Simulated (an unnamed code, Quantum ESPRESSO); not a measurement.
# Au(111), 4 layers, one monolayer of Cl on fcc sites: capacitance across a vacuum gap, part 5 of 6

How does the Fermi level of Au(111), 4 layers, one monolayer of Cl on fcc sites move as charge is added against a counter-electrode?

Quantum ESPRESSO 7.5; plane-wave DFT, PBE, GBRV ultrasoft pseudopotentials; geometry by the unnamed code with PAW datasets.

So far. Step 8 (SCF with pw.x: charge 0.0432 e): The electrode's potential over the Fermi level goes from 9.726 to 12.754 eV, the far face's from 5.243 to 5.245 eV. Step 8 (SCF with pw.x: charge 0.0432 e): Gauss's law asks for a slope of 180.95 q/A = 1.084 eV/Å in the gap; the run gives 1.080.

## Step 10: Self-consistent run: constant Fermi level -3.5 eV

GC-SCF turns the question round: the Fermi level is set (gcscf_mu, against the electrode) and the charge is found.

Contents of mu0.in:

```
&control
  prefix = 'mu0'
  outdir = './out'
  pseudo_dir = './pseudo'
  calculation = 'scf'
  tprnfor = .true.
/
&system
  ibrav = 0
  nat = 5
  ntyp = 2
  ecutwfc = 40
  ecutrho = 200
  occupations = 'smearing'
  smearing = 'mv'
  degauss = 0.02
  assume_isolated = 'esm'
  esm_bc = 'bc3'
  lgcscf = .true.
  gcscf_mu = -3.5
  gcscf_conv_thr = 0.001
/
&electrons
  conv_thr = 1e-09
  mixing_beta = 0.2
  electron_maxstep = 160
  mixing_mode = 'TF'
  diagonalization = 'rmm-davidson'
  diago_rmm_conv = .false.
  diago_full_acc = .true.
/
ATOMIC_SPECIES
  Au  196.9666  au_pbe_v1.uspp.F.UPF
  Cl  35.4500  cl_pbe_v1.4.uspp.F.UPF
CELL_PARAMETERS angstrom
  2.88499566719813 0.00000000000000 0.00000000000000
  1.44249783359907 2.49847953760162 0.00000000000000
  0.00000000000000 0.00000000000000 25.06676729490000
ATOMIC_POSITIONS crystal
  Au  -0.000000000000 -0.000000000000 -0.149075787076
  Au  0.333333333333 0.333333333333 -0.055103194976
  Au  0.666666666667 0.666666666667 0.042691301239
  Au  -0.000000000000 -0.000000000000 0.140000573519
  Cl  0.333333333333 0.333333333333 0.240830737882
K_POINTS automatic
  12 12 1 0 0 0
```

Command:

```console
> OMP_NUM_THREADS=1 mpirun -n 4 pw.x -nk 4 -in mu0.in > mu0.out
```

What it wrote:

```text
[banner, memory and clock lines left out]
Program PWSCF v.7.5 starts
[citation notice left out]

[...]
Message from routine iosys:
[...]
Message from routine setup:
[...]
bravais-lattice index     =            0
     lattice parameter (alat)  =       5.4519  a.u.
     unit-cell volume          =    1219.3149 (a.u.)^3
     number of atoms/cell      =            5
     number of atomic types    =            2
     number of electrons       =        51.00
     number of Kohn-Sham states=           31
     kinetic-energy cutoff     =      40.0000  Ry
     charge density cutoff     =     200.0000  Ry
     scf convergence threshold =      1.0E-09
     mixing beta               =       0.2000
     number of iterations used =            8  TF        mixing
     Exchange-correlation=  SLA  PW   PBX  PBC
                           (   1   4   3   4   0   0   0)

     Effective Screening Medium Method
     Boundary Conditions: Vacuum-Slab-Metal
     total charge in unit cell        =   0.0000
     grid points for fit at edges     =        4

     >>>>> Grand-Canonical SCF is activated <<<<<
     Initial Total Charge  =     0.000000 e
     Target Fermi Energy   =    -3.500000 eV
     Thr. of Fermi Energy  =     0.001000 eV
     Wave-shift of Kerker  =     0.400000 bohr^-1
     Wave-shift of Hartree =     1.500000 bohr^-1
     Mixing Rate of Fermi  =     0.050000

[...]
PseudoPot. # 1 for Au read from file:
     ./pseudo/au_pbe_v1.uspp.F.UPF
     Pseudo is Ultrasoft + core correction, Zval = 11.0
     Generated by new atomic code, or converted to UPF format
     Using radial grid of  985 points,  7 beta functions with:
                l(1) =   0
                l(2) =   0
                l(3) =   1
                l(4) =   1
                l(5) =   2
                l(6) =   2
                l(7) =   3
     Q(r) pseudized with  6 coefficients,  rinner =    1.900   1.900   1.900
                                                       1.900   1.900   1.900
                                                       1.900

     PseudoPot. # 2 for Cl read from file:
     ./pseudo/cl_pbe_v1.4.uspp.F.UPF
     Pseudo is Ultrasoft + core correction, Zval =  7.0
     Generated by new atomic code, or converted to UPF format
     Using radial grid of  909 points,  6 beta functions with:
                l(1) =   0
                l(2) =   0
                l(3) =   1
                l(4) =   1
                l(5) =   2
                l(6) =   2
     Q(r) pseudized with  8 coefficients,  rinner =    1.300   1.300   1.300
                                                       1.300   1.300

     atomic species   valence    mass     pseudopotential
     Au               11.00   196.96660     Au( 1.00)
     Cl                7.00    35.45000     Cl( 1.00)

      6 Sym. Ops. (no inversion) found

[...]
number of k points=    19  Marzari-Vanderbilt smearing, width (Ry)=  0.0200
[...]
Dense  grid:    58353 G-vectors     FFT dimensions: (  25,  25, 216)

     Smooth grid:    41351 G-vectors     FFT dimensions: (  24,  24, 192)

     Check: negative core charge=   -0.000006

     Initial potential from superposition of free atoms

     starting charge      50.9995, renormalised to      51.0000

     negative rho (up, down):  1.563E-02 0.000E+00
     Starting wfcs are   40 randomized atomic wfcs

     Self-consistent Calculation

     iteration #  1     ecut=    40.00 Ry     beta= 0.20
     Davidson diagonalization with overlap
     ethr =  1.00E-05,  avg # of iterations = 70.0

     negative rho (up, down):  1.655E-02 0.000E+00

     total energy              =    -493.18413952 Ry
     estimated scf accuracy    <       0.21616175 Ry

     total charge of GC-SCF    =      -0.00243411 e
     the Fermi energy          =      -4.84266773 eV
                        (error :       1.34266773 eV)

     iteration #  2     ecut=    40.00 Ry     beta= 0.20
[...]
negative rho (up, down):  1.662E-02 0.000E+00

[...]
total energy              =    -493.16736612 Ry
     estimated scf accuracy    <       0.06414187 Ry

     total charge of GC-SCF    =      -0.01115781 e
     the Fermi energy          =      -5.79213799 eV
                        (error :       2.29213799 eV)

     iteration #  3     ecut=    40.00 Ry     beta= 0.20
     RMM-DIIS diagonalization
     c_bands:  1 eigenvalues not converged
     c_bands:  1 eigenvalues not converged
     c_bands:  1 eigenvalues not converged
     c_bands:  2 eigenvalues not converged
[...]
negative rho (up, down):  1.712E-02 0.000E+00

[...]
total energy              =    -493.13920254 Ry
     estimated scf accuracy    <       0.04153194 Ry

     total charge of GC-SCF    =      -0.01680429 e
     the Fermi energy          =      -3.96554119 eV
                        (error :       0.46554119 eV)

     iteration #  4     ecut=    40.00 Ry     beta= 0.20
     RMM-DIIS diagonalization
[...]
negative rho (up, down):  1.690E-02 0.000E+00

[...]
total energy              =    -493.17172159 Ry
     estimated scf accuracy    <       0.01641535 Ry

     total charge of GC-SCF    =      -0.01638570 e
     the Fermi energy          =      -3.68182887 eV
                        (error :       0.18182887 eV)

     iteration #  5     ecut=    40.00 Ry     beta= 0.20
[...]
negative rho (up, down):  1.663E-02 0.000E+00

[...]
total energy              =    -493.16934262 Ry
     estimated scf accuracy    <       0.00633332 Ry

     total charge of GC-SCF    =      -0.01732979 e
     the Fermi energy          =      -3.67012358 eV
                        (error :       0.17012358 eV)

     iteration #  6     ecut=    40.00 Ry     beta= 0.20
     RMM-DIIS diagonalization
[...]
negative rho (up, down):  1.695E-02 0.000E+00

[...]
total energy              =    -493.17027430 Ry
     estimated scf accuracy    <       0.00097435 Ry

     total charge of GC-SCF    =      -0.01846271 e
     the Fermi energy          =      -3.71306710 eV
                        (error :       0.21306710 eV)

[...]
iteration # 26     ecut=    40.00 Ry     beta= 0.20
     RMM-DIIS diagonalization
     c_bands:  1 eigenvalues not converged
     c_bands:  1 eigenvalues not converged
     c_bands:  1 eigenvalues not converged
     c_bands:  1 eigenvalues not converged
     c_bands:  2 eigenvalues not converged
[...]
negative rho (up, down):  1.582E-02 0.000E+00

[...]
total energy              =    -493.17044746 Ry
     estimated scf accuracy    <          4.4E-09 Ry

     total charge of GC-SCF    =      -0.02315776 e
     the Fermi energy          =      -3.50107069 eV
                        (error :       0.00107069 eV)

     iteration # 27     ecut=    40.00 Ry     beta= 0.20
     RMM-DIIS diagonalization
     c_bands:  1 eigenvalues not converged
     c_bands:  1 eigenvalues not converged
     c_bands:  1 eigenvalues not converged
     c_bands:  1 eigenvalues not converged
     c_bands:  1 eigenvalues not converged
[...]
negative rho (up, down):  1.579E-02 0.000E+00

[...]
total energy              =    -493.17050655 Ry
     estimated scf accuracy    <          2.5E-09 Ry

     total charge of GC-SCF    =      -0.02316913 e
     the Fermi energy          =      -3.50039822 eV
                        (error :       0.00039822 eV)

     iteration # 28     ecut=    40.00 Ry     beta= 0.20
     RMM-DIIS diagonalization
     c_bands:  1 eigenvalues not converged
     c_bands:  1 eigenvalues not converged
     c_bands:  1 eigenvalues not converged
     c_bands:  1 eigenvalues not converged
     c_bands:  1 eigenvalues not converged
[...]
negative rho (up, down):  1.573E-02 0.000E+00

[...]
total energy              =    -493.17067779 Ry
     estimated scf accuracy    <          1.7E-09 Ry

     total charge of GC-SCF    =      -0.02319018 e
     the Fermi energy          =      -3.50024389 eV
                        (error :       0.00024389 eV)

     iteration # 29     ecut=    40.00 Ry     beta= 0.20
     RMM-DIIS diagonalization
     c_bands:  1 eigenvalues not converged
     c_bands:  1 eigenvalues not converged
     c_bands:  1 eigenvalues not converged
     c_bands:  1 eigenvalues not converged
     c_bands:  2 eigenvalues not converged
[...]
negative rho (up, down):  1.566E-02 0.000E+00

[...]
End of self-consistent calculation

          k = 0.0000 0.0000 0.0000 (  5315 PWs)   bands (ev):

   -19.2431 -12.6803 -11.6535 -10.6977 -10.5823  -8.2247  -8.1380  -8.0250
    -8.0250  -7.8874  -7.8874  -7.8008  -7.6457  -7.6457  -7.5263  -7.5263
    -6.6420  -6.5563  -6.5563  -6.3014  -6.3014  -5.7923  -5.7923  -5.5297
    -5.5297  -4.1529  -2.5646  -2.5646  -1.7831   0.4292   0.9870

          k = 0.0000 0.0962 0.0000 (  5309 PWs)   bands (ev):

   -19.1439 -12.4674 -11.4447 -10.4906 -10.3933  -8.2654  -8.2182  -8.1053
    -7.9339  -7.8921  -7.8021  -7.7703  -7.7205  -7.5555  -7.5237  -7.3983
    -7.0548  -6.6363  -6.6251  -6.3079  -6.2218  -5.9266  -5.7979  -5.5243
    -5.3559  -3.7301  -3.0954  -2.6720  -1.4905   0.5952   1.1450

[...]
the Fermi energy is    -3.4999 ev

!    total energy              =    -493.17050144 Ry
     estimated scf accuracy    <          8.3E-10 Ry

!    total charge of GC-SCF    =      -0.02318348 e
     smearing contrib. (-TS)   =       0.00020094 Ry
     internal energy E=F+TS    =    -493.17070238 Ry

     The total energy is F=E-TS. E is the sum of the following terms:
     one-electron contribution =  -47518.29642532 Ry
     hartree contribution      =   23785.28912993 Ry
     xc contribution           =    -258.32357491 Ry
     ewald contribution        =   23498.15420408 Ry
     pot.stat. contrib. (-muN) =       0.00596384 Ry

     convergence has been achieved in  29 iterations

     negative rho (up, down):  1.566E-02 0.000E+00

     Forces acting on atoms (cartesian axes, Ry/au):

     atom    1 type  1   force =     0.00000000    0.00000000   -0.02083446
     atom    2 type  1   force =     0.00000000    0.00000000    0.02065708
     atom    3 type  1   force =     0.00000000    0.00000000    0.00034909
     atom    4 type  1   force =     0.00000000    0.00000000   -0.00096045
     atom    5 type  2   force =     0.00000000    0.00000000    0.00106242

     Total force =     0.029376     Total SCF correction =     0.000294

[...]
```

Numbers from this step:

| Property | Result |
| --- | --- |
| Fermi energy | -3.500 eV |
| charge found by GC-SCF | -0.02318 e |
| vacuum line at the lower end of the cell, over the Fermi level | 5.233 eV |
| slope of the potential above | -0.5795 eV/Å |
| vacuum line at the upper end of the cell, over the Fermi level | 3.501 eV |

The potential energy, planar mean oscillates, so the rows of the table below give means over windows of 2.5 Å about each position, cut where the curve ends. Its maxima inside the range that stand out by 2 % of the span (Å: eV): -3.7: -1.90, -2.5: 0.415, -1.4: -2.19, -0.1: 0.963, 1.0: -2.11, 2.3: 1.12, 3.5: -1.90, 4.9: 3.25, 7.8: 6.07. Its minima: -4.2: -2.56, -3.2: -2.71, -1.9: -3.02, -0.9: -2.97, 0.7: -2.87, 1.5: -2.91, 3.1: -2.59, 4.0: -2.68, 6.0: -18.6.

Electrostatic potential energy of an electron; zero at the Fermi level. Potential energy, planar mean against z; means over each step:

| z (Å) | potential energy, planar mean (eV) |
| --- | --- |
| -11.28 | 5.23 |
| -8.78 | 5.23 |
| -6.28 | 4.97 |
| -3.78 | -1.12 |
| -1.28 | -1.63 |
| 1.22 | -1.49 |
| 3.72 | -0.924 |
| 6.22 | -3.89 |
| 8.72 | 5.65 |
| 11.22 | 4.28 |

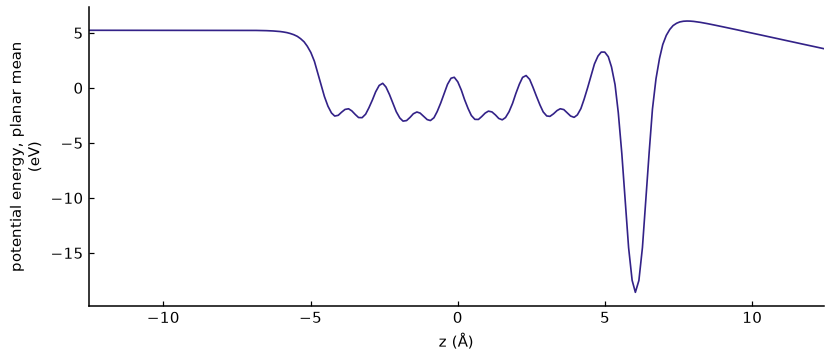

Potential energy, planar mean against z.

Gauss's law asks for a slope of 180.95 q/A = -0.582 eV/Å in the gap; the run gives -0.580.

## Step 11: SCF with pw.x: constant Fermi level -4.0 eV

mu1.in is the input of step 10 with these lines changed:

```diff
@@ -1,3 +1,3 @@
 &control
-  prefix = 'mu0'
+  prefix = 'mu1'
   outdir = './out'
@@ -19,3 +19,3 @@
   lgcscf = .true.
-  gcscf_mu = -3.5
+  gcscf_mu = -4.0
   gcscf_conv_thr = 0.001
```

Command:

```console
> OMP_NUM_THREADS=1 mpirun -n 4 pw.x -nk 4 -in mu1.in > mu1.out
```

What it wrote:

```text
[banner, memory and clock lines left out]
Program PWSCF v.7.5 starts
[...]
Message from routine iosys:
[...]
Message from routine setup:
[...]
number of electrons       =        51.00
     number of Kohn-Sham states=           31
     kinetic-energy cutoff     =      40.0000  Ry
     charge density cutoff     =     200.0000  Ry
[...]
number of k points=    19  Marzari-Vanderbilt smearing, width (Ry)=  0.0200
[...]
Dense  grid:    58353 G-vectors     FFT dimensions: (  25,  25, 216)
[...]
negative rho (up, down):  1.563E-02 0.000E+00
     Starting wfcs are   40 randomized atomic wfcs
[...]
negative rho (up, down):  1.655E-02 0.000E+00
[...]
estimated scf accuracy    <       0.21904959 Ry
[...]
the Fermi energy          =      -4.86766773 eV
[...]
negative rho (up, down):  1.651E-02 0.000E+00
[...]
estimated scf accuracy    <       0.06201389 Ry
[...]
the Fermi energy          =      -6.01573298 eV
[...]
negative rho (up, down):  1.702E-02 0.000E+00
[...]
estimated scf accuracy    <       0.04936589 Ry
[...]
the Fermi energy          =      -4.31208380 eV
[...]
negative rho (up, down):  1.679E-02 0.000E+00
[...]
estimated scf accuracy    <       0.01509580 Ry
[...]
the Fermi energy          =      -4.13055657 eV
[...]
negative rho (up, down):  1.645E-02 0.000E+00
[...]
estimated scf accuracy    <       0.00594072 Ry
[...]
the Fermi energy          =      -4.12181076 eV
[...]
negative rho (up, down):  1.670E-02 0.000E+00
[...]
estimated scf accuracy    <       0.00097368 Ry
[...]
the Fermi energy          =      -4.20410441 eV
[...]
negative rho (up, down):  1.726E-02 0.000E+00
[...]
estimated scf accuracy    <       0.00033610 Ry
[...]
the Fermi energy          =      -4.05465476 eV
[...]
negative rho (up, down):  1.748E-02 0.000E+00
[...]
estimated scf accuracy    <       0.00004500 Ry
[...]
the Fermi energy          =      -4.07618865 eV
[...]
negative rho (up, down):  1.798E-02 0.000E+00
[...]
estimated scf accuracy    <       0.00001862 Ry
[...]
the Fermi energy          =      -4.08702033 eV
[...]
negative rho (up, down):  1.803E-02 0.000E+00
[...]
estimated scf accuracy    <       0.00002570 Ry
[...]
the Fermi energy          =      -4.02158113 eV
[...]
negative rho (up, down):  1.794E-02 0.000E+00
[...]
estimated scf accuracy    <       0.00002352 Ry
[...]
the Fermi energy          =      -4.02226917 eV
[...]
negative rho (up, down):  1.791E-02 0.000E+00
[...]
estimated scf accuracy    <       0.00000257 Ry
[...]
the Fermi energy          =      -4.03125276 eV
[...]
negative rho (up, down):  1.783E-02 0.000E+00
[...]
estimated scf accuracy    <       0.00000138 Ry
[...]
the Fermi energy          =      -4.02454535 eV
[...]
negative rho (up, down):  1.743E-02 0.000E+00
[...]
estimated scf accuracy    <       0.00000089 Ry
[...]
the Fermi energy          =      -4.02052953 eV
[...]
negative rho (up, down):  1.720E-02 0.000E+00
[...]
estimated scf accuracy    <       0.00000059 Ry
[...]
the Fermi energy          =      -4.01777292 eV
[...]
negative rho (up, down):  1.710E-02 0.000E+00
[...]
estimated scf accuracy    <       0.00000025 Ry
[...]
the Fermi energy          =      -4.01151679 eV
[...]
negative rho (up, down):  1.688E-02 0.000E+00
[...]
estimated scf accuracy    <       0.00000016 Ry
[...]
the Fermi energy          =      -4.01162496 eV
[...]
negative rho (up, down):  1.662E-02 0.000E+00
[...]
estimated scf accuracy    <       0.00000009 Ry
[...]
the Fermi energy          =      -4.01071735 eV
[...]
negative rho (up, down):  1.648E-02 0.000E+00
[...]
estimated scf accuracy    <       0.00000005 Ry
[...]
the Fermi energy          =      -4.00734898 eV
[...]
negative rho (up, down):  1.636E-02 0.000E+00
[...]
estimated scf accuracy    <       0.00000003 Ry
[...]
the Fermi energy          =      -4.00613846 eV
[...]
negative rho (up, down):  1.628E-02 0.000E+00
[...]
estimated scf accuracy    <       0.00000003 Ry
[...]
the Fermi energy          =      -4.00534695 eV
[...]
negative rho (up, down):  1.616E-02 0.000E+00
[...]
estimated scf accuracy    <       0.00000002 Ry
[...]
the Fermi energy          =      -4.00469980 eV
[...]
negative rho (up, down):  1.607E-02 0.000E+00
[...]
estimated scf accuracy    <       0.00000001 Ry
[...]
the Fermi energy          =      -4.00438226 eV
[...]
negative rho (up, down):  1.599E-02 0.000E+00
[...]
estimated scf accuracy    <          7.6E-09 Ry
[...]
the Fermi energy          =      -4.00338902 eV
[...]
negative rho (up, down):  1.591E-02 0.000E+00
[...]
estimated scf accuracy    <          5.4E-09 Ry
[...]
the Fermi energy          =      -4.00219674 eV
[...]
negative rho (up, down):  1.583E-02 0.000E+00
[...]
estimated scf accuracy    <          3.2E-09 Ry
[...]
the Fermi energy          =      -4.00132593 eV
[...]
negative rho (up, down):  1.579E-02 0.000E+00
[...]
estimated scf accuracy    <          1.8E-09 Ry
[...]
the Fermi energy          =      -4.00042342 eV
[...]
negative rho (up, down):  1.575E-02 0.000E+00
[...]
estimated scf accuracy    <          1.4E-09 Ry
[...]
the Fermi energy          =      -4.00013032 eV
[...]
negative rho (up, down):  1.575E-02 0.000E+00
[...]
estimated scf accuracy    <          1.7E-09 Ry
[...]
the Fermi energy          =      -4.00005731 eV
[...]
negative rho (up, down):  1.573E-02 0.000E+00
[...]
estimated scf accuracy    <          1.2E-09 Ry
[...]
the Fermi energy          =      -3.99993873 eV
[...]
negative rho (up, down):  1.567E-02 0.000E+00
[...]
the Fermi energy is    -3.9998 ev
!    total energy              =    -493.16971401 Ry
     estimated scf accuracy    <          9.8E-10 Ry
!    total charge of GC-SCF    =      -0.01956272 e
     smearing contrib. (-TS)   =       0.00019809 Ry
     internal energy E=F+TS    =    -493.16991210 Ry
[...]
one-electron contribution =  -47516.41916434 Ry
     hartree contribution      =   23783.41033391 Ry
     xc contribution           =    -258.32103708 Ry
     ewald contribution        =   23498.15420408 Ry
[...]
convergence has been achieved in  31 iterations
     negative rho (up, down):  1.567E-02 0.000E+00
[...]
Total force =     0.029356     Total SCF correction =     0.000782
[...]
```

Numbers from this step:

```
Fermi energy                                                   : -4.000 eV
charge found by GC-SCF                                         : -0.01956 e
vacuum line at the lower end of the cell, over the Fermi level : 5.228 eV
slope of the potential above                                   : -0.4890 eV/Å
vacuum line at the upper end of the cell, over the Fermi level : 4.001 eV
```

Gauss's law asks for a slope of 180.95 q/A = -0.491 eV/Å in the gap; the run gives -0.489.

[end of part 5 of 6]

[Logs are printed without paths, hosts, clocks, repeated set-up lines and the standing remarks that a program may print on its own settings, such as how far it seeks lower states.]

[Hosts, paths, dates, database ids (printed as entryN), source tags and the programs' standing remarks are cut or masked in the printed files.]

[Maps of the electrostatic potential energy from the unnamed code leave out the sawtooth potential of an applied field or a dipole correction, so their vacuum need not be flat; planar profiles and work functions include it.]
